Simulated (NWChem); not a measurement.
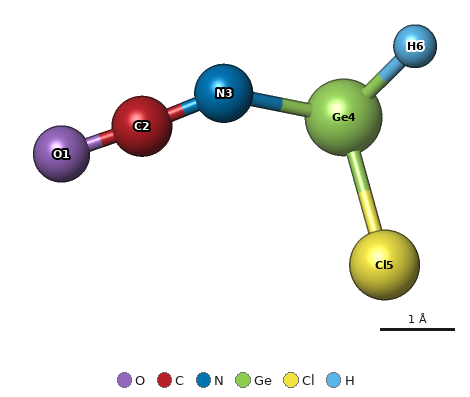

Fig. 1: The structure as given in the input (ball-and-stick view, seen on its broad side; atoms are numbered from 1 in the order of the input). Sticks mark near contacts.

## Single-point calculation of CHClGeNO (charge +1)

System: CHClGeNO, charge +1.
Method: HF/def2-SVP, RHF (NWChem 7.3.0).

The geometry is that of the parent species in another charge or spin state. The geometry comes from this level: PBE0-D4/def2-TZVP.

Output:
```
E = -73519.800034 eV
```

This output came from the following input.

Input:
```python
from ase import Atoms
from ase.calculators.nwchem import NWChem

mol = Atoms(['O', 'C', 'N', 'Ge', 'Cl', 'H'], positions=[
    [0.024100, -1.617100, -2.245100],
    [-0.242900, -1.020000, -1.284700],
    [-0.575200, -0.454300, -0.273000],
    [-0.153300, 1.067300, 0.651100],
    [1.946900, 0.976200, 1.132800],
    [-0.957700, 0.983900, 1.972700],
])

calc = NWChem(
    label='mol',
    theory='scf',
    memory='2200 mb',
    basis='def2-SVP',
    basispar='spherical bse',
    charge=1,
    scf={'nopen': '0', 'rhf': None, 'thresh': '1e-08', 'maxiter': '80', 'print': 'low'},
    task='energy',
)
mol.calc = calc

e = mol.get_potential_energy()
print(f"E = {e:.6f} eV")
```

File mol.nwi:
```
title "mol"

permanent_dir mol

scratch_dir mol

start mol

geometry units angstrom nocenter noautosym noautoz
  O  2.4100000000000000e-02 -1.6171000000000000e+00 -2.2450999999999999e+00
  C  -2.4290000000000000e-01 -1.0200000000000000e+00 -1.2847000000000000e+00
  N  -5.7520000000000004e-01 -4.5429999999999998e-01 -2.7300000000000002e-01
  Ge -1.5329999999999999e-01 1.0672999999999999e+00 6.5110000000000001e-01
  Cl 1.9469000000000001e+00 9.7619999999999996e-01 1.1328000000000000e+00
  H  -9.5770000000000000e-01 9.8390000000000000e-01 1.9726999999999999e+00
end

charge 1

memory 2200 mb

basis spherical bse noprint
   * library def2-SVP
end

scf
  nopen 0
  rhf
  thresh 1e-08
  maxiter 80
  print low
end

task scf energy
```

Command:
```bash
export ASE_NWCHEM_COMMAND="nwchem PREFIX.nwi > PREFIX.nwo"
python run.py
```

Results in brief:

```csv
quantity,value
outcome,converged
total energy,−2701.802840 hartree
basis functions,97
hardware,"1 thread of AMD EPYC (Zen 5), 32 GiB of memory available, shared host"
wall time,19 s
peak memory,0.099 GiB
```
